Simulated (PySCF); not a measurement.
**Single-point calculation, with input and output: MgO (charge −1)**

The run: single-point calculation of MgO (magnesium oxide), charge −1, multiplicity 2. Method and program: BHLYP/aug-cc-pVTZ, UKS (PySCF 2.14.0).

The geometry is that of the parent species in another charge or spin state. The geometry comes from this level: GFN2-xTB.

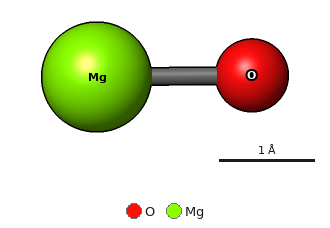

Figure 1. The structure (ball-and-stick view, seen on its broad side). Sticks mark near contacts. Bond lengths as drawn: Mg–O 1.64 Å.

**Input (job.py)**
```python
from pyscf import gto, dft

mol = gto.M(
    atom='mol.xyz',
    verbose=3,
    charge=-1,
    spin=1,
    basis='aug-cc-pvtz',
    max_memory=1860,
)

mf = dft.UKS(mol, xc='bhandhlyp')
mf.conv_tol = 1e-10
mf.grids.level = 5
mf.kernel()
if not mf.converged:
    mf = mf.newton().run(mf.mo_coeff, mf.mo_occ)

e_tot = mf.e_tot
print('Final energy', e_tot)
```

**File mol.xyz**
```
2
MgO
O      0.000000     0.000000     0.000000
Mg     0.000000     0.000000     1.641970
```

Launch command:
```bash
OMP_NUM_THREADS=1 python job.py
```

**Output**
```
WARN: HOMO -0.165681754471676 >= LUMO -0.165681754471677

converged SCF energy = -275.261319180315  <S^2> = 0.77627682  2S+1 = 2.0261064
Final energy -275.26131918031507
```

**Results in brief**

```tsv
quantity	value
outcome	converged
total energy	−275.261319 hartree
basis functions	96
⟨S²⟩	0.776
hardware	1 thread of Arm Neoverse V1, 24 GiB of memory available, shared host
wall time	36 s
peak memory	0.45 GiB
```

Further notes kept with the run: dipole of an ion depends on the origin.
